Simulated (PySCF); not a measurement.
# C$_{5}$H$_{5}$ClO$_{2}$Si (SMILES O=C(Cl)c1ccc([SiH3])o1): what the fields show

```tsv
atom	x (Å)	y (Å)	z (Å)
O	3.7230	0.2582	0.1160
C	2.6392	0.7553	0.1261
Cl	2.4587	2.5144	0.2547
C	1.3692	0.0854	0.0412
C	1.1124	-1.2705	-0.0690
C	-0.2804	-1.3926	-0.1149
C	-0.7962	-0.1161	-0.0313
Si	-2.5507	0.5700	-0.0259
O	0.2053	0.7668	0.0623
H	1.8503	-2.0453	-0.1084
H	-0.8483	-2.2964	-0.1985
H	-2.6880	1.4696	-1.1694
H	-2.7537	1.2841	1.2330
H	-3.4414	-0.5833	-0.1381
```

Geometry: GFN2-xTB.

Theory: PySCF 2.14.0, CAM-B3LYP/def2-SVPD, SCF density, gas phase.

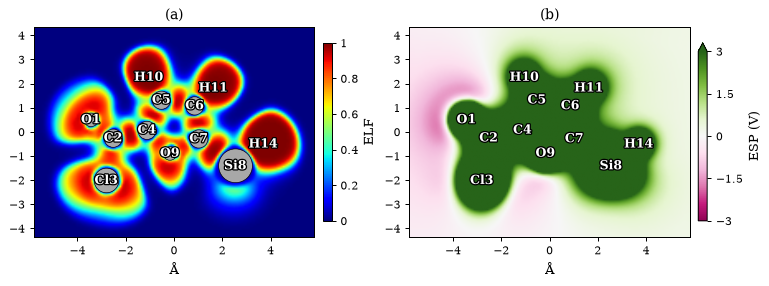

Figure 1. (a) ELF; (b) electrostatic potential on the plane of atoms C5, C6 and C7. Grey discs cover the atomic cores in the ELF map.

Describe what can be read from this map.

- The section cuts through O, C, Cl, Si and H sites.
- C–O (1.19 Å): the ELF peaks at about 0.85 between the atoms: a short, multiple covalent bond.
- C–C (1.38 Å): the ELF peaks at about 0.95 between the atoms (a covalent bond).
- C–Cl (1.77 Å): the ELF peaks at about 0.90 between the atoms: a covalent bond.
- C–Si (1.88 Å): the ELF peaks at about 1 between the atoms; a covalent bond.
- C–H (1.07 Å): the ELF climbs to about 1 towards the hydrogen, as it does in any bond to H: a covalent bond by its length.
- The ELF also peaks beside Cl3, O9 and O1, away from the bonds: lone-pair regions.
- In this plane, outside the dense part of the molecule, the potential is most negative (−1.7 V) near O1.

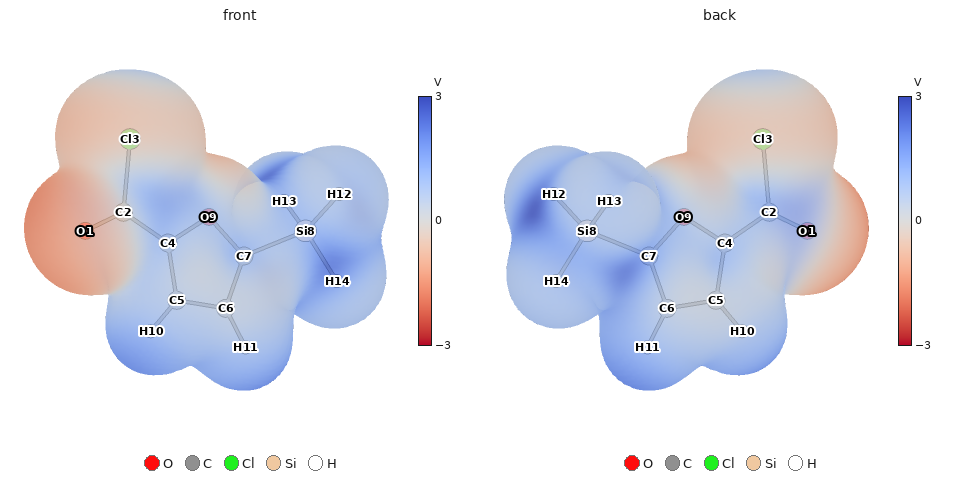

Figure 2. The molecular electrostatic potential painted on the density surface at 0.004 e/bohr³, seen from the front and from behind; the colour scale runs from red (negative) to blue (positive).

Describe the electrostatic potential map.

The most negative region (about −1.6 V) lies over O1, the most positive (about +2.5 V) over Si8. Cl3 shows a σ-hole: about +0.6 V at the tip opposite its bond, against about −0.6 V on its flanks. O1 is a likely acceptor of a hydrogen bond.

How polar is the molecule by this calculation?

Its dipole moment is 4.57 D.

The TDDFT CAM-B3LYP/def2-SVPD run behind this (14 atoms in its input) took 55 s (wall time) on one thread of Arm Neoverse V2, with a peak memory of 1.1 GiB. The host was shared with other jobs.
